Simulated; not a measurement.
**Run report: Re, single-point calculation**

- system: Re (2 atoms in the cell)
- method: DFT, r2SCAN, plane waves, PAW, Ueff = 3 eV on Re d, no spin polarisation

Figures and captions count atoms from 1; the log counts them from 0 in places.

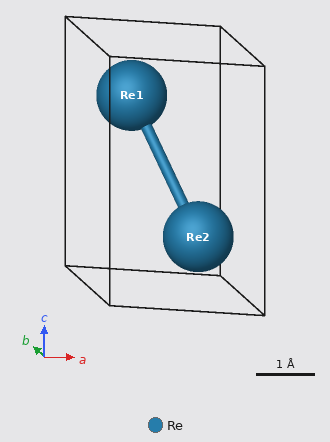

Fig. 1: The input geometry (ball-and-stick view of the cell of the calculation, seen slightly off an axis; atoms are numbered from 1 in the order of the input). An atom can appear more than once, as a periodic image. Near neighbours in the periodic cell (some may lie outside the picture): Re has 12 Re at 2.74 to 2.76 Å.

## The input
```yaml
crystal:
  lattice:
    - [2.759999238892, 2.886748664981e-11, 0.0]
    - [-1.379999619471, 2.390229455292, 0.0]
    - [0.0, 0.0, 4.4573987709]
  atoms:
    - { symbol: Re, position: [0.3333333333333, 0.6666666666667, 0.75] }
    - { symbol: Re, position: [0.6666666666667, 0.3333333333333, 0.25] }
basis:
  ecutwfc: 500
  ecutrho_ratio: 4
kpoints:
  mp_grid: { grid: [14, 14, 8] }
hamiltonian:
  xc: r2scan
  hubbard: { sites: [{ species: Re, l: d, u_eff: 3.0 }], double_counting: amf }
scf:
  occupations: { method: tetrahedron_uncorrected }
output:
  forces: true
  stress: true
```

Run on 4 threads of Arm Neoverse V1, 112 GiB of memory available, shared host.

Command:
```bash
dft run input.yaml --threads 4 --pin off --max-ram 9216MiB --backend cpu --events-out ev --progress --plain --runs-dir out
```

## The program's output
```
Re: projections on atomic orbitals take those of the free atom [Kr 4d10 4f14] 5s2 5p6 5d5 6s2, of charge +0.00 (hamiltonian.pseudopotentials.projection_atoms); the dataset's partial waves leave at most 7.1e-5 of an orbital's norm unspanned inside its sphere
Engine: dft, aarch64-unknown-linux-gnu
Pseudopotentials: kind: paw
Pseudopotential: Re, paw, valence charge 15, recommended cutoff 500 eV (meta_gga), Re.paw
Functional definition: r2SCAN
  parameter k0 = 0.174
  parameter k1 = 0.065
  parameter a1 = 4.9479
  exchange = r2scan_x(k0 = k0, k1 = k1, a1 = a1)
  correlation = r2scan_c
Crystal: 2 atoms, lattice volume = 29.406 Å³
Basis set: ecut = 500 eV, 713 PW (Γ), exchange–correlation on 96×96×144 points (64 copies of the dense FFT grid, shifted against one another)
Bands: 19, of which v1, the nominal top of the filled ones, is band 15 counted from 1 (14 counted from 0)
Symmetry: 24 space group operations
Space group: P63/mmc (ITA 194), of the structure as read, at distance tolerance 3.1e-5 Å
k-points: 120 of 1568
Non-local potential: Re, projectors of the file, l = 0: 3, l = 1: 2, l = 2: 2, l = 3: 1
PAW form: soft (Blöchl's): semilocal exchange-correlation on the pseudo side does not see the compensation charge
PAW frozen core: Re, regenerated for the run's functional (the file was generated under x = pbe(κ = 0.804, μ = 0.2195149727645171), c = pbe(β = 0.06672455060314922))
PAW one-centre angular grid: Re, 590 points (default); XC on 160 Gauss nodes
Initial density: superposition of atomic densities (chi_scale 0.1, normalization cell)
Initial wavefunctions: pseudopotential atomic-orbital guess
Functional: x = r2scan, c = r2scan; τ floored in thin density (d = 2e-4 eV/Å³)
iter 1 solved again at ethr=2.83e-3 eV; its pass at ethr=3.10e-3 eV (dr2=8.48e-1 eV) is discarded
SCF iter   1: F=—  HF=-21761.738882 eV  |F-HF|=—  |Δ(HF+E_count)|=         —  Δρ=5.67e-2  dr2=8.48e-1  dr2_τ=8.10e-2  ethr=2.83e-3  ⟨swp⟩=1.0  Hψ=13488  notcnv=0
preconditioner: auto → none  [metal: no gap  n_scr=8 (ndim 8)  ℏωp=25.6 eV  f_vac=0.000  sad-step TF]
SCF iter   2: F=—  HF=-21761.622066 eV  |F-HF|=—  |Δ(HF+E_count)|=   1.17e-1  Δρ=3.32e-2  dr2=2.72e-1  dr2_τ=2.07e-2  ethr=2.83e-3  ⟨swp⟩=3.0  Hψ=4120  notcnv=0
SCF iter   3: F=—  HF=-21761.574253 eV  |F-HF|=—  |Δ(HF+E_count)|=   4.78e-2  Δρ=2.83e-3  dr2=1.09e-3  dr2_τ=2.58e-4  ethr=9.05e-4  ⟨swp⟩=2.1  Hψ=4199  notcnv=0
SCF iter   4: F=—  HF=-21761.575617 eV  |F-HF|=—  |Δ(HF+E_count)|=   1.36e-3  Δρ=5.90e-4  dr2=9.40e-5  dr2_τ=2.26e-5  ethr=3.64e-6  ⟨swp⟩=2.2  Hψ=4821  notcnv=0
SCF iter   5: F=—  HF=-21761.575590 eV  |F-HF|=—  |Δ(HF+E_count)|=   2.63e-5  Δρ=1.17e-4  dr2=1.31e-6  dr2_τ=7.04e-7  ethr=3.13e-7  ⟨swp⟩=2.0  Hψ=4191  notcnv=0
SCF iter   6: F=—  HF=-21761.575594 eV  |F-HF|=—  |Δ(HF+E_count)|=   3.83e-6  Δρ=3.81e-5  dr2=1.08e-7  dr2_τ=2.24e-8  ethr=3.33e-10  ⟨swp⟩=5.0  Hψ=9083  notcnv=0
SCF iter   7: F=-21761.575595 eV  HF=-21761.575595 eV  |F-HF|=4.34e-9  |Δ(HF+E_count)|=   4.67e-7  Δρ=6.81e-6  dr2=5.19e-9  dr2_τ=1.02e-9  ethr=3.33e-10  ⟨swp⟩=4.6  Hψ=7488  notcnv=0
SCF 1 converged in 7 iterations: F = -21761.575595 eV  dr2 = 5.19e-9
  greatest PAW one-centre occupation: 1.000 electrons in one spin orbital (limit 2), on the Re atom at site 1 (counted from 0), in its partial waves of l = 0
SCF converged after 7 iterations
Free energy (F): -21761.575595 eV
Harris-Foulkes:  -21761.575595 eV  (|F-HF|=4.34e-9)
Internal energy: -21761.574384 eV  (E = F + TS)
E sigma→0 (E₀):  -21761.575595 eV
Entropy (-TS):   -0.001211 eV (-0.605 meV/atom)
Fermi energy:    23.802960 eV
--- Per-component energies (eV) ---
  E_band       = -173.981490
  E_kinetic    = 1083.926930
  E_local      = -1515.807208  (includes V_loc(G=0)·N_el)
  E_nonlocal   = 98.478539
  E_hartree    = 544.725256
  E_xc         = -774.089416
  E_vxc        = -681.739236  (∫ρ·V_xc dr)
  E_hubbard    = -0.002857  (on-site DFT+U / exact-exchange correction)
  E_vhub       = -0.005710  (the Hubbard potential's part of the band-sum identity)
  E_paw        = -17378.299745  (= ΣΔE_a)
  E_vpaw       = -283.858532  (= ΣTr[D̂ρ^β])
  E_aug_tail   = -0.000068  (compensation charges beyond the density's cutoff)
  E_vtau       = 35.572850  (kinetic-family band-sum trace: ∫τ·v_τ [+ j·A + Jᵃ·Aᵃ] dr)
  E_ewald      = -3819.564074
  E_core_change = -0.941741  (= ΣΔE_core)
  E_smearing   = -0.001211  (= −TS)
  E_closure    = 0.000000  (closes the sum)
  Σ components = -21761.575595   (vs F -21761.575595, Δ=0.00e0)
DFT+U double counting: amf (around mean field; hamiltonian.hubbard.double_counting)
--- Forces (eV/Å), atoms counted from 1 ---
  atom   1  Re    -0.00000000    -0.00000000     0.00000000
  atom   2  Re     0.00000000     0.00000000     0.00000000
  max |Σ_I F_I| component: 2.78e-17 eV/Å
--- Stress (GPa, compression-positive) ---
        0.034811      -0.000000       0.000000
       -0.000000       0.034811       0.000000
        0.000000       0.000000       1.337692
  P = ⅓ Tr σ = 0.4691 GPa (4.691 kbar)
--- Band table (eV; the first three rows and the last of 120) ---
  k-point 0: bands = ["-57.9228", "-57.7855", "-19.8557", "-18.7221", "-18.7221", "-18.5353", "-18.5353", "-18.5119", "13.4649", "16.8377", "22.1343", "22.1900", "22.1900", "23.0566", "23.0566", "24.0780", "24.0780", "24.3370", "27.3928"]
  k-point 1: bands = ["-57.9176", "-57.7907", "-19.8078", "-18.7150", "-18.7150", "-18.5668", "-18.5425", "-18.5425", "13.6620", "16.8497", "22.0158", "22.0996", "22.0996", "22.9366", "22.9366", "23.8029", "24.3470", "24.3470", "27.4116"]
  k-point 2: bands = ["-57.9027", "-57.8056", "-19.6703", "-18.7212", "-18.6950", "-18.6950", "-18.5629", "-18.5629", "14.2234", "16.8244", "21.7131", "21.9659", "21.9659", "22.6459", "22.6459", "22.6690", "24.9913", "24.9913", "27.3701"]
  k-point 119: bands = ["-57.7597", "-57.7597", "-19.5990", "-19.5990", "-19.2794", "-19.2794", "-18.7554", "-18.7554", "18.9076", "18.9076", "20.0429", "20.0429", "21.4972", "21.4972", "23.9393", "23.9393", "27.3732", "27.3732", "33.3226"]
Occupation matrices written to [file]
```

## Summary

| quantity | value |
| --- | --- |
| outcome | converged |
| space group (tolerance 0.01 Å) | P6₃/mmc (194) |
| electrons treated | 30 |
| free energy | −21761.5756 eV |
| Fermi energy | 23.803 eV |
| pressure | 0.47 GPa |
| largest force (length of the vector) | under 0.001 eV/Å |
| wall time | 4 s (CPU time 14 s) |
| peak memory | 0.49 GiB |

## Notes

Settings chosen away from the usual ones: scf.occupations.width = null, scf.occupations.method = "tetrahedron_uncorrected", hamiltonian.hubbard = {"sites": [{"species": "Re", "l": "d", "u_eff": 3.0}], "double_counting": "amf"}. Spin–orbit coupling is left out, which matters for Re.
